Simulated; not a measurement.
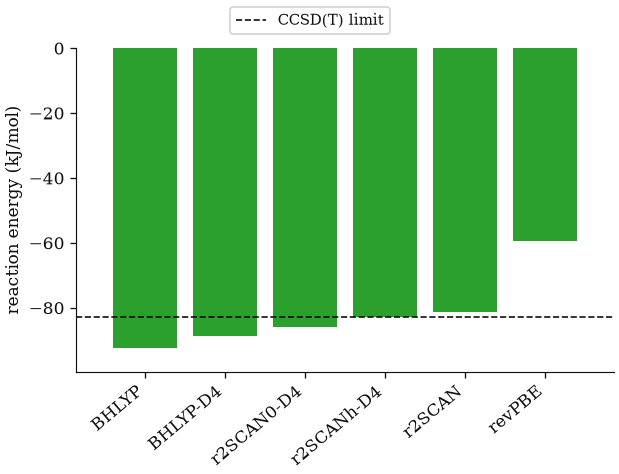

Electronic reaction energy of Si₂H₄OF₂ (O[Si](F)(F)[SiH3]) + NH₃ (N) → SiNH₃OF₂ (N[Si](O)(F)F) + SiH₄ ([SiH4]) (SMILES in brackets) at several levels (functionals in def2-TZVPP unless a basis is named), isolated molecules at PBE0-D4 triple-zeta geometries, minima by their frequencies, no zero-point or thermal terms. The line is frozen-core CCSD(T) at the basis limit (MP2 extrapolated from triple and quadruple zeta, plus CCSD(T) less MP2 in a smaller set). No dispersion term is added to BHLYP, r2SCAN and revPBE.

Question: What range do the values span, the line included?

Answer: From −92.3 kJ/mol (BHLYP) to −59.5 kJ/mol (revPBE).

Question: What do zero-point energy and temperature add?

Answer: Zero-point change −4.0 kJ/mol; at 298.15 K and 1 bar the CCSD(T) limit plus thermal terms gives an enthalpy of reaction of −89.6 and a free energy of −83.0 kJ/mol (harmonic PBE0-D4 modes, ideal gas).
